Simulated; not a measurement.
# H5NOSi (SMILES NO[SiH3]): what the fields show

The calculation's input:

```
crystal:
  periodic: [false, false, false]
  atoms:
    - {symbol: "N", position_ang: [-0.933614, -0.955196, -2.627407]}
    - {symbol: O, position_ang: [-1.468322, -0.551190, -1.370767]}
    - {symbol: Si, position_ang: [-1.560635, -1.941697, -0.421226]}
    - {symbol: H, position_ang: [-1.618106, -0.634834, -3.315814]}
    - {symbol: H, position_ang: [-0.115677, -0.357744, -2.765590]}
    - {symbol: H, position_ang: [-2.467917, -2.955407, -1.034471]}
    - {symbol: H, position_ang: [-2.123004, -1.471817, 0.877966]}
    - {symbol: H, position_ang: [-0.210667, -2.540643, -0.207529]}
basis:
  gaussian: {orbitals: def2-TZVPD}
hamiltonian: {xc: {name: PBE0}}
output: {forces: true, orbitals: {seedname: orbitals}}
```

Command:

```sh
dft run input.yaml --threads 1 --pin off --max-ram 2610MiB --events-out events.jsonl --progress --plain --runs-dir runs
```

Geometry: PBE0-D3(BJ)/def2-SVP.

The calculation used isolated molecule in a Gaussian basis; Kohn-Sham density functional theory, functional PBE0.

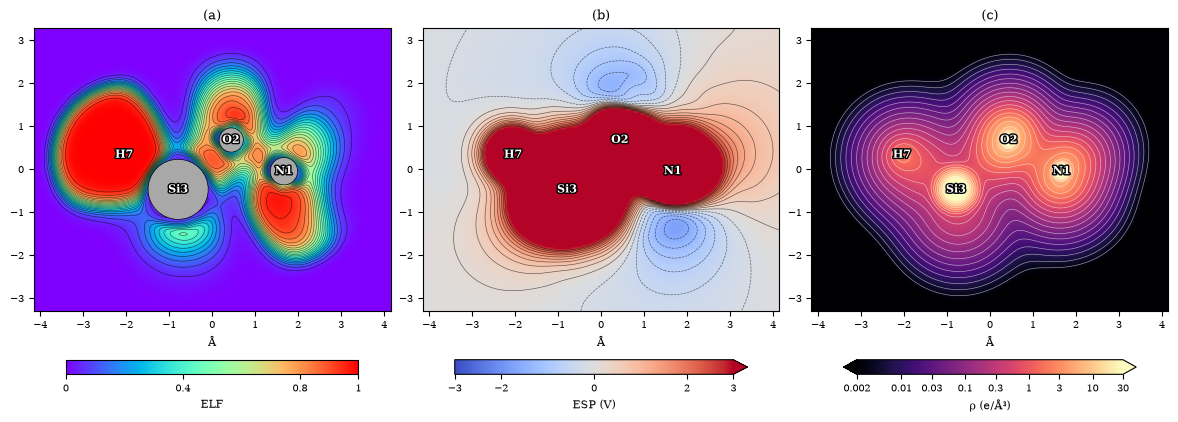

Figure 1. (a) electron localisation function; (b) electrostatic potential; (c) electron density on the plane of atoms O2, Si3 and H7. Grey discs cover the atomic cores in the ELF map.

Q: Read the bonding off the picture.

A: Atoms in the plane: N, O, Si and H.
N–O (1.42 Å): ρ is about 2 e/Å³ halfway; the ELF peaks at about 0.80 between the atoms (a shared electron pair).
Si–O (1.69 Å): the density is about 1.1 e/Å³ at the midpoint; the ELF peaks at about 0.90 between the atoms; a shared but strongly polarised pair.
Si–H (1.49 Å): the density is about 0.81 e/Å³ at the midpoint; the ELF climbs to about 1 towards the hydrogen, as it does in any bond to H.
The ELF also peaks beside N1 and O2, away from the bonds: lone-pair regions.
In this plane, outside the dense part of the molecule, the potential is most negative (−1.8 V) near N1.

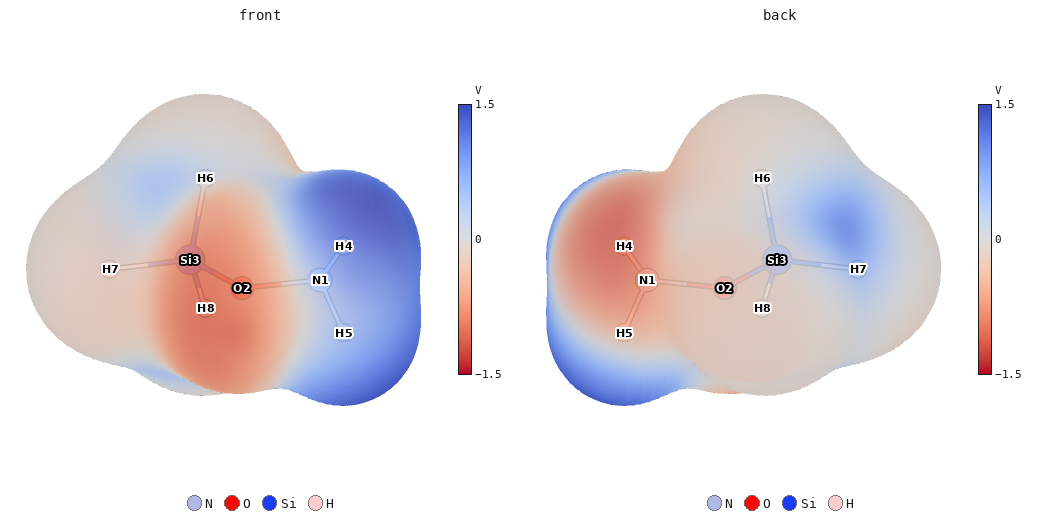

Figure 2. The electrostatic potential painted on the density surface at 0.001 e/bohr³, seen from the front and from behind; red is negative and blue positive.

Q: Which sites attract a positive test charge, and which a negative one?

A: A positive charge is drawn to the negative regions and a negative charge to the positive ones. The most negative region (about −1.0 V) lies over N1 and O2, the most positive (about +1.4 V) over H4 and H5.

Q: What dipole moment does the calculation give?

A: Its dipole moment is 1.20 D.

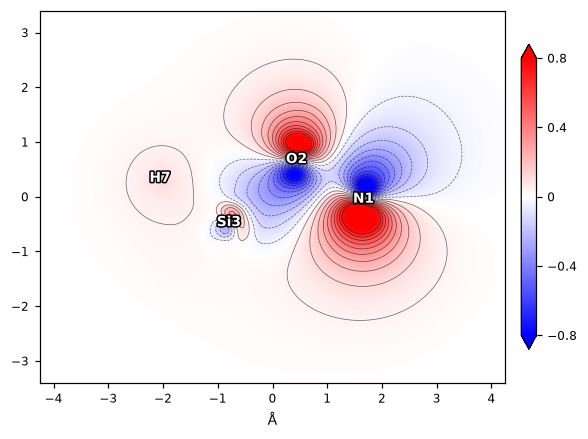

Figure 3. The HOMO on the plane of atoms O2, Si3 and H7 (values in Å⁻³ᐟ²; the overall sign is arbitrary).

Q: What is the character of this orbital?

A: By Hirshfeld shares it lies mainly on N1 (about 55 %) and O2 (about 30 %). Its energy is −7.56 eV.

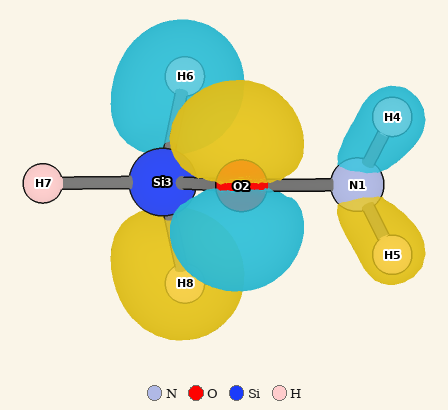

Figure 4. The HOMO−1 at ±0.15 Å⁻³ᐟ² (yellow and cyan are the two phases), seen at a tilt.

Q: What is the character of this orbital?

A: Its weight (Hirshfeld) is mainly on O2 (about 50 %), Si3 (about 15 %), H8 (about 10 %), H6 (about 10 %) and N1 (about 5 %). Its energy is −8.44 eV.

Run time: the run behind this (8 atoms in its input) took 5.4 s on one thread of Arm Neoverse V1. The host was shared, and the program was a development build.
